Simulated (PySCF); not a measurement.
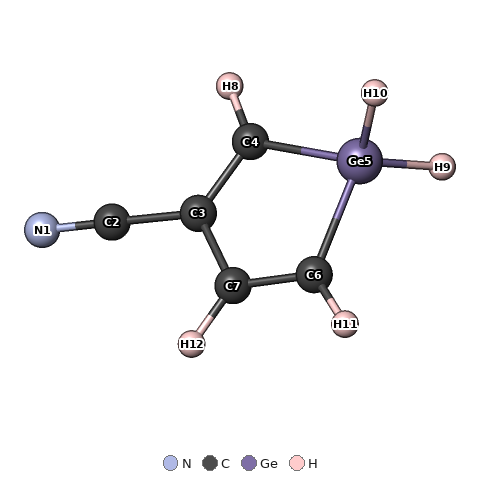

Geometry used (C₅H₅GeN, SMILES N#CC1=[CH][GeH2][CH]=C1, singlet).

GIAO shifts, PBE0/pcSseg-1 (IEF-PCM cyclohexane) with PySCF 2.14.0, at a PBE0-D3(BJ)/def2-SVP geometry (no frequency check), against TMS for ¹H, NH₃ for ¹⁵N and TMS for ¹³C computed at the same level (¹⁵N: a single molecule, while the usual scales start at liquid NH₃ or nitromethane; multiply bonded nitrogen can come out tens of ppm too deshielded). fully decoupled, line heights follow the number of nuclei, widths are arbitrary (no quadrupolar broadening); values of one conformer, averaged over methyl-type rotors and exact or near symmetry.

**Which ¹H signals does it give?**

4 signals.


```
δ (ppm)  nuclei    atoms
   7.57       1       H8
   7.12       1      H12
   6.75       1      H11
   4.89       2  H9, H10
```

**Predict the ¹⁵N spectrum.**

1 signal.


| δ (ppm) | nuclei | atoms |
| --- | --- | --- |
| 312.0 | 1 | N1 |

**Which ¹³C signals does it give?**

5 signals.


| δ (ppm) | nuclei | atoms |
| --- | --- | --- |
| 158.7 | 1 | C4 |
| 153.6 | 1 | C7 |
| 138.6 | 1 | C6 |
| 135.7 | 1 | C3 |
| 123.8 | 1 | C2 |

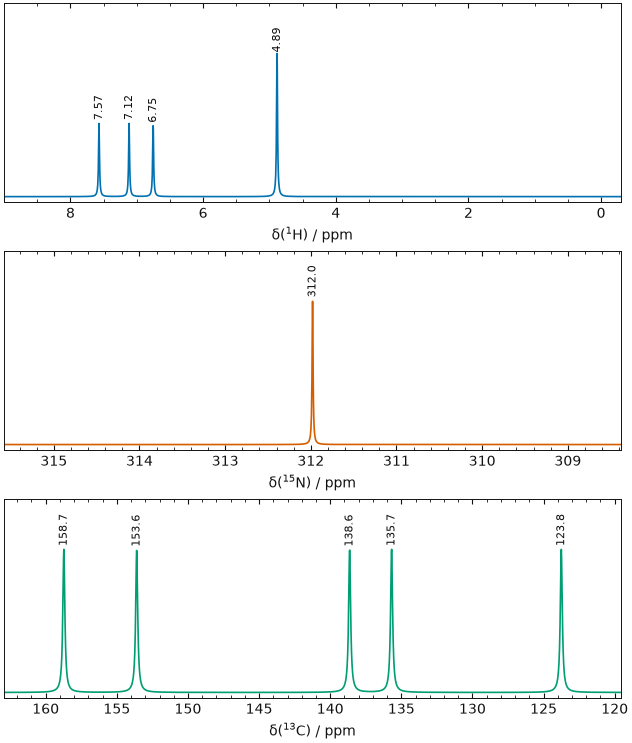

Known limits of this run: relativity, spin-orbit coupling included, is left out, which matters for Ge nuclei and their neighbours.

Timing: the PBE0/pcSseg-1 NMR shielding run behind this (12 atoms in its input) took 46 s of wall time on one thread (processor not recorded).
